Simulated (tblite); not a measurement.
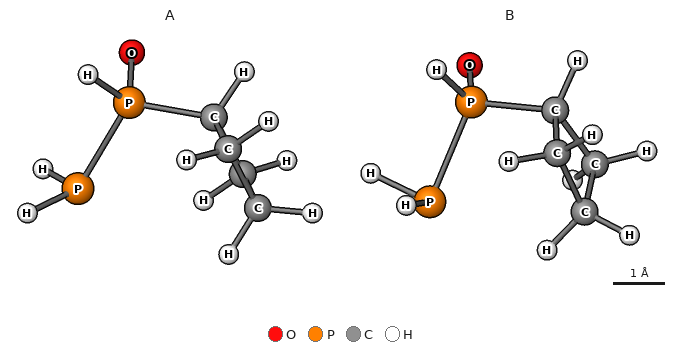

Two geometries of C$_{4}$H$_{10}$OP$_{2}$, drawn at one scale. One is the start of a relaxation, the other its converged end. Style: ball-and-stick. Shown at a tilt.

These are results of tblite 0.8.0, GFN2-xTB geometry optimisation, gas phase, not measurements. 

**Which geometry has the lower energy?**

Structure B is the relaxed one. The largest move after the best rigid fit is that of an H atom, 1.03 Å. By element the largest moves are H 1.03 Å, O 0.48 Å, P 0.43 Å, C 0.33 Å. Among the contacts that change: O–P 1.535 → 1.466 Å, H–P 1.458 → 1.392 Å, C–C 1.475 → 1.531 Å, C–P 1.783 → 1.831 Å. Bond angles that change, for instance: P–P–H 108.2° → 89.1°, P–P–H 112.1° → 94.5°, H–P–H 106.7° → 92.8°. After 131 geometry steps the energy has fallen by 1.399 eV. The run took 0.93 s on 1 thread of Arm Neoverse V1, on a shared host.
